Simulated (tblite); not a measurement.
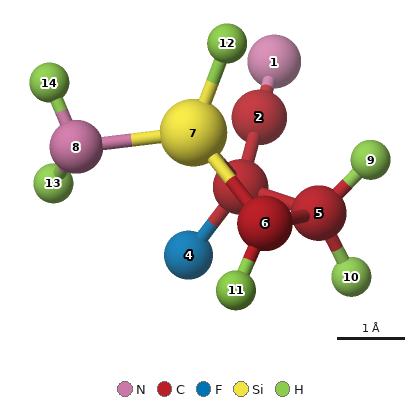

**Figure 1.** The structure as given in the input (ball-and-stick view, seen at a tilt; atoms are numbered from 1 in the order of the input).

Geometry relaxation of C4H6FN2Si (part 1 of 4)

C4H6FN2Si, multiplicity 2, computed with GFN2-xTB geometry optimisation, gas phase (tblite 0.8.0).

It belongs to a series of runs on one base structure; here: H removed from sp3 C.

## The input
```
{"job": {"kind": "relax", "xc": "GFN2-xTB", "basis": "xTB"}, "charge": 0, "multiplicity": 2}
N      0.250900     1.320100    -2.762600
C     -0.134200     0.876500    -1.771200
C     -0.590500     0.287100    -0.500900
F     -1.465000     1.093800     0.194900
C     -0.940500    -1.159500    -0.585200
C     -0.366200    -1.484200     0.771700
Si     0.915200    -0.211500     0.496200
N      1.204700     1.029800     1.727600
H     -0.436200    -1.666900    -1.444100
H     -2.040200    -1.368600    -0.645300
H     -1.078600    -1.357700     1.605500
H      2.056600    -0.637700    -0.303400
H      0.493100     1.811400     1.709400
H      2.130200     1.466800     1.485100
```

The first line tells a small driver script what to run in tblite; the rest is the geometry in Å.

Launched with:
```bash
OMP_NUM_THREADS=1 python <driver script> task.json out
```

## Log
```
step      E/eV     max force
  0    -646.69733    3.439
  1    -647.06636    1.115
  2    -647.14362    0.811
  3    -647.18330    2.465
  4    -647.23735    1.170
  5    -647.26863    0.566
  6    -647.30761    0.530
  7    -647.33328    0.646
  8    -647.36198    0.477
  9    -647.38279    0.331
 10    -647.39971    0.338
 11    -647.41422    0.377
 12    -647.43074    0.406
 13    -647.44684    0.331
 14    -647.46579    0.447
 15    -647.49145    0.596
 16    -647.51473    0.576
 17    -647.52946    0.424
 18    -647.53192    0.504
 19    -647.54519    0.224
 20    -647.54955    0.190
 21    -647.55999    0.192
 22    -647.56265    0.148
 23    -647.56593    0.163
 24    -647.57000    0.159
 25    -647.57570    0.211
 26    -647.58234    0.242
 27    -647.59120    0.244
 28    -647.60134    0.321
 29    -647.61146    0.292
 30    -647.62045    0.306
 31    -647.62867    0.250
 32    -647.63587    0.179
 33    -647.64111    0.286
 34    -647.64279    0.278
 35    -647.64782    0.277
 36    -647.65075    0.165
 37    -647.65452    0.376
 38    -647.65741    0.189
 39    -647.66013    0.151
 40    -647.66232    0.156
 41    -647.66377    0.126
 42    -647.66625    0.203
 43    -647.66884    0.128
 44    -647.67164    0.171
 45    -647.67339    0.177
 46    -647.67534    0.179
 47    -647.67696    0.112
 48    -647.67904    0.132
 49    -647.68111    0.171
 50    -647.68303    0.196
 51    -647.68451    0.170
 52    -647.68578    0.128
 53    -647.68694    0.088
 54    -647.68805    0.076
 55    -647.68889    0.062
 56    -647.68935    0.049
 57    -647.68963    0.054
 58    -647.69015    0.054
 59    -647.69062    0.043
 60    -647.69093    0.062
 61    -647.69114    0.080
 62    -647.69139    0.088
 63    -647.69178    0.084
 64    -647.69229    0.068
 65    -647.69276    0.052
 66    -647.69307    0.056
 67    -647.69326    0.056
 68    -647.69343    0.047
 69    -647.69364    0.035
 70    -647.69385    0.039
 71    -647.69405    0.041
 72    -647.69423    0.046
 73    -647.69442    0.047
 74    -647.69463    0.048
 75    -647.69488    0.051
 76    -647.69512    0.043
 77    -647.69532    0.033
 78    -647.69544    0.021
 79    -647.69552    0.022
 80    -647.69560    0.021
 81    -647.69565    0.019
 82    -647.69570    0.014
 83    -647.69574    0.017
 84    -647.69578    0.016
 85    -647.69582    0.015
 86    -647.69584    0.011
 87    -647.69585    0.007
```

## Trajectory as extended XYZ (Å, eV, eV/Å), 57 of the 88 frames kept, from step=0 to step=87
```
14
Properties=species:S:1:pos:R:3:forces:R:3 step=0 energy=-646.69733
N     0.2509    1.3201   -2.7626   -0.1320  -0.3830   0.7650
C    -0.1342    0.8765   -1.7712   -0.8750   0.0170   0.4560
C    -0.5905    0.2871   -0.5009    0.4850   1.4720  -2.9080
F    -1.4650    1.0938    0.1949   -0.0380  -0.2150  -0.2800
C    -0.9405   -1.1595   -0.5852   -2.2060  -1.3710  -0.4650
C    -0.3662   -1.4842    0.7717   -0.5600  -0.3180   0.4700
Si    0.9152   -0.2115    0.4962    2.1850   0.9330   2.4870
N     1.2047    1.0298    1.7276    0.5870   1.0660  -1.5970
H    -0.4362   -1.6669   -1.4441   -0.3490   0.4480   0.6810
H    -2.0402   -1.3686   -0.6453    0.7290   0.1560  -0.1820
H    -1.0786   -1.3577    1.6055    0.4070  -0.4550  -0.4240
H     2.0566   -0.6377   -0.3034   -0.0470   0.1290   0.0050
H     0.4931    1.8114    1.7094    0.9730  -1.1200   0.1670
H     2.1302    1.4668    1.4851   -1.1600  -0.3610   0.8270
14
Properties=species:S:1:pos:R:3:forces:R:3 step=2 energy=-647.14362
N     0.2497    1.3114   -2.7455    0.3530   0.2600  -0.5780
C    -0.1585    0.8818   -1.7679   -0.6110  -0.0070   0.1700
C    -0.5808    0.3053   -0.5620   -0.0550  -0.4560   0.0120
F    -1.4632    1.0870    0.1836    0.1800  -0.1930  -0.3750
C    -0.9774   -1.1805   -0.5890   -0.0410   0.2440   0.0970
C    -0.3735   -1.4823    0.7707    0.0210   0.3200  -0.1590
Si    0.9560   -0.1995    0.5557   -0.0150  -0.4320   0.2860
N     1.2173    1.0559    1.6892    0.2040   0.0430  -0.2500
H    -0.4475   -1.6566   -1.4250   -0.2150   0.0200   0.2580
H    -2.0361   -1.3670   -0.6520   -0.3790  -0.0370  -0.1520
H    -1.0711   -1.3720    1.5985    0.1060  -0.3920  -0.0700
H     2.0567   -0.6332   -0.3022    0.0140   0.1510   0.1570
H     0.5166    1.7842    1.7149   -0.0530   0.0150   0.1610
H     2.1111    1.4651    1.5088    0.4910   0.4660   0.4460
14
Properties=species:S:1:pos:R:3:forces:R:3 step=3 energy=-647.18330
N     0.2575    1.3145   -2.7533   -0.5320  -0.5320   1.3230
C    -0.1802    0.8847   -1.7655    0.6140   0.8950  -2.2130
C    -0.5797    0.2959   -0.5777   -0.2460  -0.3980   0.5800
F    -1.4580    1.0803    0.1707    0.1160  -0.1330  -0.2080
C    -0.9848   -1.1780   -0.5858   -0.1600   0.1880  -0.0080
C    -0.3734   -1.4720    0.7633   -0.0930   0.1000   0.1090
Si    0.9646   -0.2082    0.5799   -0.1170  -0.4980  -0.3150
N     1.2251    1.0648    1.6721    0.3240  -0.0650   0.0550
H    -0.4565   -1.6531   -1.4128   -0.1030  -0.1400   0.0370
H    -2.0469   -1.3680   -0.6581   -0.2320   0.0100  -0.0730
H    -1.0672   -1.3859    1.5957    0.0900  -0.3770  -0.0340
H     2.0573   -0.6282   -0.2980    0.0200   0.1370   0.2060
H     0.5226    1.7762    1.7205   -0.3280   0.2990   0.1710
H     2.1186    1.4767    1.5268    0.6480   0.5140   0.3690
14
Properties=species:S:1:pos:R:3:forces:R:3 step=5 energy=-647.26863
N     0.2641    1.3157   -2.7525    0.1130   0.2430  -0.3650
C    -0.2035    0.8972   -1.7934   -0.0200  -0.3060   0.0510
C    -0.5813    0.2799   -0.5889    0.0560   0.2020   0.0270
F    -1.4495    1.0691    0.1493   -0.0780   0.0810   0.0460
C    -1.0026   -1.1721   -0.5834   -0.1250  -0.0610  -0.0920
C    -0.3784   -1.4600    0.7592   -0.2160  -0.2710   0.0920
Si    0.9734   -0.2314    0.5989   -0.1260   0.1760  -0.3990
N     1.2473    1.0782    1.6518    0.1610   0.0430   0.0300
H    -0.4705   -1.6546   -1.3978   -0.0510  -0.2560  -0.1320
H    -2.0664   -1.3683   -0.6674   -0.1170   0.0580   0.0230
H    -1.0601   -1.4161    1.5925   -0.0750  -0.3330   0.1960
H     2.0597   -0.6179   -0.2862    0.1640   0.0310   0.1240
H     0.5217    1.7733    1.7332   -0.0500   0.0650   0.1180
H     2.1455    1.5063    1.5624    0.3640   0.3290   0.2820
14
Properties=species:S:1:pos:R:3:forces:R:3 step=6 energy=-647.30761
N     0.2692    1.3234   -2.7614   -0.2260  -0.0610   0.2320
C    -0.2118    0.8929   -1.8074    0.3150  -0.0360  -0.3810
C    -0.5800    0.2811   -0.5922    0.0220   0.0720  -0.1480
F    -1.4491    1.0676    0.1427   -0.1010   0.1460   0.0740
C    -1.0145   -1.1718   -0.5856    0.0760  -0.1150  -0.0240
C    -0.3882   -1.4653    0.7610   -0.0470  -0.1090  -0.1540
Si    0.9720   -0.2355    0.5908   -0.1740   0.5010  -0.0030
N     1.2632    1.0865    1.6453    0.1270   0.1720  -0.1620
H    -0.4778   -1.6648   -1.3970   -0.1410  -0.1710  -0.0400
H    -2.0786   -1.3664   -0.6702   -0.1000   0.0840   0.0220
H    -1.0602   -1.4404    1.5986   -0.1420  -0.3100   0.2490
H     2.0666   -0.6126   -0.2767    0.2340  -0.0270   0.0370
H     0.5192    1.7747    1.7428    0.2910  -0.1930   0.0670
H     2.1693    1.5301    1.5872   -0.1340   0.0480   0.2310
14
Properties=species:S:1:pos:R:3:forces:R:3 step=8 energy=-647.36198
N     0.2715    1.3380   -2.7773   -0.3060  -0.1690   0.2660
C    -0.2190    0.8807   -1.8403    0.3420   0.0800  -0.1870
C    -0.5783    0.2816   -0.6098   -0.1090  -0.0980  -0.1770
F    -1.4509    1.0706    0.1288   -0.0050   0.1120  -0.0800
C    -1.0348   -1.1751   -0.5897    0.1380  -0.0480   0.0570
C    -0.4064   -1.4729    0.7576    0.1120   0.2190  -0.0530
Si    0.9618   -0.2214    0.5812   -0.0420   0.4440   0.1700
N     1.3011    1.1129    1.6212   -0.1030   0.0290  -0.2390
H    -0.5019   -1.6914   -1.3944   -0.2030  -0.0690   0.0230
H    -2.1061   -1.3575   -0.6754    0.0620   0.1260   0.0460
H    -1.0639   -1.5056    1.6174    0.0260  -0.2560  -0.0550
H     2.0900   -0.6026   -0.2548    0.0560  -0.0120   0.1080
H     0.5325    1.7663    1.7655    0.3850  -0.1550   0.0720
H     2.2038    1.5759    1.6479   -0.3500  -0.2030   0.0500
14
Properties=species:S:1:pos:R:3:forces:R:3 step=9 energy=-647.38279
N     0.2681    1.3428   -2.7837   -0.1710  -0.0720   0.0140
C    -0.2171    0.8749   -1.8523    0.1690   0.0090   0.0780
C    -0.5800    0.2798   -0.6208   -0.1020  -0.0990  -0.0900
F    -1.4515    1.0742    0.1207    0.0320   0.0690  -0.1690
C    -1.0411   -1.1772   -0.5903    0.0840   0.0120   0.0700
C    -0.4116   -1.4709    0.7562    0.1520   0.2890   0.0520
Si    0.9565   -0.2072    0.5795    0.0080   0.1630   0.0420
N     1.3155    1.1246    1.6065   -0.1340  -0.0340  -0.1700
H    -0.5164   -1.7042   -1.3931   -0.1780  -0.0530   0.0170
H    -2.1157   -1.3509   -0.6765    0.1120   0.1230   0.0720
H    -1.0643   -1.5387    1.6232    0.1140  -0.2130  -0.1920
H     2.1005   -0.5985   -0.2427   -0.0630   0.0200   0.1670
H     0.5457    1.7604    1.7768    0.1970   0.0100   0.1200
H     2.2107    1.5905    1.6744   -0.2190  -0.2250  -0.0110
14
Properties=species:S:1:pos:R:3:forces:R:3 step=11 energy=-647.41422
N     0.2556    1.3476   -2.7959    0.0380   0.0730  -0.2890
C    -0.2083    0.8656   -1.8647   -0.0830  -0.0860   0.2320
C    -0.5864    0.2729   -0.6414    0.0560   0.0350   0.0830
F    -1.4506    1.0828    0.0973    0.0090   0.0270  -0.2170
C    -1.0472   -1.1790   -0.5874    0.0010   0.0750   0.0350
C    -0.4108   -1.4522    0.7574    0.0730   0.1210   0.1040
Si    0.9492   -0.1831    0.5768    0.0020  -0.2710  -0.1970
N     1.3310    1.1418    1.5760   -0.1040   0.0540   0.0340
H    -0.5479   -1.7266   -1.3899   -0.0730  -0.0540  -0.0100
H    -2.1245   -1.3343   -0.6732    0.0750   0.0770   0.1480
H    -1.0572   -1.6008    1.6203    0.1890  -0.1230  -0.2150
H     2.1119   -0.5906   -0.2144   -0.1080   0.0340   0.1510
H     0.5715    1.7553    1.8027   -0.2010   0.2460   0.2030
H     2.2130    1.6001    1.7142    0.1270  -0.2060  -0.0600
14
Properties=species:S:1:pos:R:3:forces:R:3 step=12 energy=-647.43074
N     0.2460    1.3496   -2.8054    0.0620   0.0570  -0.2580
C    -0.2016    0.8601   -1.8700   -0.1180  -0.0450   0.0810
C    -0.5887    0.2696   -0.6516    0.1620   0.1080   0.1150
F    -1.4502    1.0893    0.0777   -0.0330   0.0250  -0.1880
C    -1.0491   -1.1784   -0.5843   -0.0190   0.0730  -0.0020
C    -0.4075   -1.4372    0.7600   -0.0380  -0.0820   0.0340
Si    0.9449   -0.1739    0.5714    0.0130  -0.2380  -0.1240
N     1.3350    1.1530    1.5581   -0.1090   0.1590   0.1010
H    -0.5688   -1.7409   -1.3882   -0.0170  -0.0330   0.0010
H    -2.1270   -1.3220   -0.6666    0.0140   0.0480   0.1880
H    -1.0480   -1.6402    1.6126    0.1890  -0.0810  -0.1270
H     2.1157   -0.5854   -0.1940   -0.0310   0.0050   0.0660
H     0.5828    1.7582    1.8235   -0.2690   0.2360   0.1920
H     2.2158    1.5978    1.7346    0.1980  -0.2330  -0.0800
14
Properties=species:S:1:pos:R:3:forces:R:3 step=14 energy=-647.46579
N     0.2236    1.3517   -2.8328    0.0110  -0.0870   0.0070
C    -0.1877    0.8502   -1.8845   -0.0620   0.1190  -0.3730
C    -0.5823    0.2699   -0.6665    0.2510   0.1420   0.0260
F    -1.4531    1.1070    0.0253   -0.0920   0.0300  -0.0690
C    -1.0503   -1.1732   -0.5775   -0.0330   0.0410  -0.0560
C    -0.4018   -1.4127    0.7636   -0.1310  -0.3890  -0.1760
Si    0.9366   -0.1585    0.5592    0.0130   0.1460   0.2740
N     1.3297    1.1867    1.5260   -0.1180   0.2800   0.1460
H    -0.6143   -1.7719   -1.3842    0.0490   0.0720   0.0630
H    -2.1301   -1.2919   -0.6377   -0.1090   0.0250   0.1990
H    -1.0164   -1.7277    1.5897    0.1060  -0.0630   0.1280
H     2.1239   -0.5764   -0.1490    0.1700  -0.0570  -0.1130
H     0.5943    1.7766    1.8785   -0.1030   0.0320   0.0470
H     2.2274    1.5698    1.7678    0.0490  -0.2880  -0.1050
14
Properties=species:S:1:pos:R:3:forces:R:3 step=16 energy=-647.51473
N     0.1963    1.3492   -2.8809   -0.0010  -0.1440   0.0940
C    -0.1768    0.8432   -1.9195    0.0200   0.0970  -0.4790
C    -0.5542    0.2810   -0.6825    0.0240   0.0630  -0.1720
F    -1.4628    1.1336   -0.0569   -0.0230  -0.0010   0.0760
C    -1.0524   -1.1594   -0.5705   -0.0410   0.0220  -0.0140
C    -0.3979   -1.4045    0.7581    0.0030  -0.4020  -0.1250
Si    0.9269   -0.1328    0.5626   -0.0470   0.3590   0.4480
N     1.3061    1.2512    1.4967    0.0770   0.1560   0.1720
H    -0.6727   -1.8056   -1.3735    0.0540   0.2150   0.0870
H    -2.1375   -1.2466   -0.5779   -0.1180   0.0660   0.0780
H    -0.9581   -1.8502    1.5598    0.0820  -0.0480   0.1680
H     2.1422   -0.5682   -0.0936    0.1130  -0.0030  -0.0930
H     0.5972    1.8117    1.9596    0.2370  -0.2040  -0.1750
H     2.2431    1.4970    1.7962   -0.3810  -0.1750  -0.0650
14
Properties=species:S:1:pos:R:3:forces:R:3 step=17 energy=-647.52946
N     0.1934    1.3447   -2.8950    0.0470  -0.0440  -0.0990
C    -0.1777    0.8446   -1.9322    0.0060  -0.0600  -0.1770
C    -0.5422    0.2882   -0.6843   -0.1210  -0.0090  -0.2020
F    -1.4666    1.1393   -0.0747    0.0380  -0.0020   0.1000
C    -1.0516   -1.1532   -0.5694   -0.0460   0.0380   0.0970
C    -0.3958   -1.4169    0.7536    0.3290  -0.0500  -0.2620
Si    0.9252   -0.1248    0.5752   -0.1340   0.2230   0.2750
N     1.2939    1.2694    1.5025   -0.0050  -0.3110  -0.2070
H    -0.6795   -1.8032   -1.3691    0.0380   0.1840   0.0060
H    -2.1386   -1.2356   -0.5570   -0.0690   0.0890  -0.0020
H    -0.9386   -1.8693    1.5537   -0.0780  -0.1720   0.3100
H     2.1460   -0.5684   -0.0872   -0.0300   0.0700   0.0150
H     0.5943    1.8213    1.9730    0.1110  -0.0240  -0.0140
H     2.2371    1.4634    1.7886   -0.0860   0.0680   0.1600
14
Properties=species:S:1:pos:R:3:forces:R:3 step=19 energy=-647.54519
N     0.1944    1.3457   -2.9086    0.0370  -0.0440  -0.1300
C    -0.1819    0.8407   -1.9506    0.0120  -0.0920  -0.0420
C    -0.5427    0.2881   -0.6979   -0.1030  -0.0250  -0.0500
F    -1.4657    1.1413   -0.0855    0.0430   0.0270   0.0620
C    -1.0596   -1.1503   -0.5670    0.0190   0.0310   0.0730
C    -0.3927   -1.4238    0.7487    0.0980  -0.1010   0.0970
Si    0.9198   -0.1146    0.5865   -0.0860  -0.1000  -0.0870
N     1.3030    1.2801    1.4935   -0.0820  -0.0730  -0.0090
H    -0.6904   -1.8037   -1.3643    0.0120   0.1510  -0.0300
H    -2.1488   -1.2257   -0.5516   -0.0040   0.0810   0.0120
H    -0.9297   -1.9004    1.5585    0.1500   0.0390  -0.0680
H     2.1514   -0.5620   -0.0757   -0.1720   0.1130   0.0890
H     0.6046    1.8186    1.9831    0.0820  -0.0220  -0.0380
H     2.2376    1.4656    1.8088   -0.0070   0.0170   0.1210
14
Properties=species:S:1:pos:R:3:forces:R:3 step=20 energy=-647.54955
N     0.1938    1.3443   -2.9127    0.0280  -0.0670  -0.0920
C    -0.1807    0.8388   -1.9539   -0.0020  -0.0770  -0.0470
C    -0.5439    0.2882   -0.7003   -0.0610  -0.0070  -0.0230
F    -1.4653    1.1429   -0.0871    0.0430   0.0260   0.0450
C    -1.0593   -1.1491   -0.5652   -0.0080   0.0090   0.0650
C    -0.3899   -1.4264    0.7497    0.0940  -0.0450   0.0000
Si    0.9173   -0.1137    0.5867   -0.0810  -0.0850  -0.0820
N     1.3007    1.2811    1.4927    0.0380  -0.1030  -0.0310
H    -0.6923   -1.8013   -1.3642    0.0090   0.1350  -0.0300
H    -2.1492   -1.2220   -0.5488    0.0120   0.0680   0.0170
H    -0.9245   -1.9045    1.5568    0.1110   0.0020  -0.0080
H     2.1491   -0.5596   -0.0722   -0.1430   0.1030   0.0700
H     0.6075    1.8188    1.9847   -0.0130   0.0350   0.0120
H     2.2358    1.4622    1.8117   -0.0280   0.0060   0.1040
14
Properties=species:S:1:pos:R:3:forces:R:3 step=22 energy=-647.56265
N     0.1871    1.3318   -2.9458    0.0040  -0.1460   0.0090
C    -0.1758    0.8248   -1.9825   -0.0730  -0.0540   0.0610
C    -0.5439    0.2919   -0.7170    0.0590   0.0230   0.0760
F    -1.4626    1.1572   -0.1117    0.0510   0.0350  -0.0210
C    -1.0619   -1.1412   -0.5533   -0.0490   0.0030  -0.0390
C    -0.3737   -1.4397    0.7478   -0.0480   0.0730  -0.1190
Si    0.9002   -0.1030    0.5892    0.0060   0.0500  -0.0500
N     1.2943    1.2974    1.4833    0.0980  -0.0570   0.0600
H    -0.7144   -1.7902   -1.3618   -0.0210   0.0470  -0.0490
H    -2.1532   -1.1917   -0.5215    0.0220  -0.0040   0.0230
H    -0.8826   -1.9545    1.5454    0.0610  -0.0360   0.0340
H     2.1389   -0.5415   -0.0416    0.0030   0.0430  -0.0370
H     0.6215    1.8269    2.0101   -0.1120   0.0330  -0.0120
H     2.2257    1.4312    1.8373    0.0000  -0.0090   0.0630
14
Properties=species:S:1:pos:R:3:forces:R:3 step=23 energy=-647.56593
N     0.1846    1.3226   -2.9567   -0.0060  -0.1610   0.0220
C    -0.1761    0.8189   -1.9909   -0.0560  -0.0400   0.0790
C    -0.5410    0.2946   -0.7194    0.0210   0.0030   0.0490
F    -1.4605    1.1635   -0.1214    0.0400   0.0480  -0.0110
C    -1.0640   -1.1380   -0.5508   -0.0120   0.0410  -0.0630
C    -0.3702   -1.4429    0.7433   -0.0520   0.0640  -0.0190
Si    0.8948   -0.0977    0.5886    0.0340   0.0760  -0.0090
N     1.2926    1.3024    1.4833    0.0380  -0.0240   0.1120
H    -0.7225   -1.7850   -1.3624   -0.0350   0.0170  -0.0660
H    -2.1537   -1.1814   -0.5102   -0.0300  -0.0210   0.0060
H    -0.8656   -1.9724    1.5421    0.0680  -0.0130  -0.0270
H     2.1357   -0.5344   -0.0326    0.0520   0.0250  -0.0710
H     0.6222    1.8311    2.0184   -0.0530  -0.0180  -0.0670
H     2.2230    1.4182    1.8467   -0.0080   0.0020   0.0640
14
Properties=species:S:1:pos:R:3:forces:R:3 step=25 energy=-647.57570
N     0.1822    1.2845   -2.9736   -0.0210  -0.1440  -0.0210
C    -0.1832    0.8018   -1.9994    0.0470   0.0140   0.0360
C    -0.5364    0.3007   -0.7169   -0.1180   0.0030  -0.0420
F    -1.4504    1.1797   -0.1319   -0.0350   0.0900   0.0510
C    -1.0698   -1.1293   -0.5503    0.0450   0.0670  -0.0320
C    -0.3650   -1.4454    0.7302    0.0300   0.0350   0.1850
Si    0.8864   -0.0857    0.5836    0.1190   0.0340   0.1030
N     1.2914    1.3000    1.4965   -0.0800   0.0270   0.1210
H    -0.7351   -1.7641   -1.3729   -0.0720  -0.0430  -0.0760
H    -2.1558   -1.1653   -0.4914   -0.1260  -0.0380  -0.0410
H    -0.8273   -1.9966    1.5372    0.0300   0.0060  -0.1380
H     2.1284   -0.5155   -0.0266    0.1610  -0.0140  -0.1360
H     0.6155    1.8366    2.0208    0.0360  -0.0550  -0.0920
H     2.2184    1.3983    1.8725   -0.0170   0.0160   0.0820
```

Timing: the GFN2-xTB geometry optimisation behind this (14 atoms in its input) took 0.5 s of wall time on one thread of Arm Neoverse V2, with a peak memory of 0.18 GiB. The host was shared with other jobs.
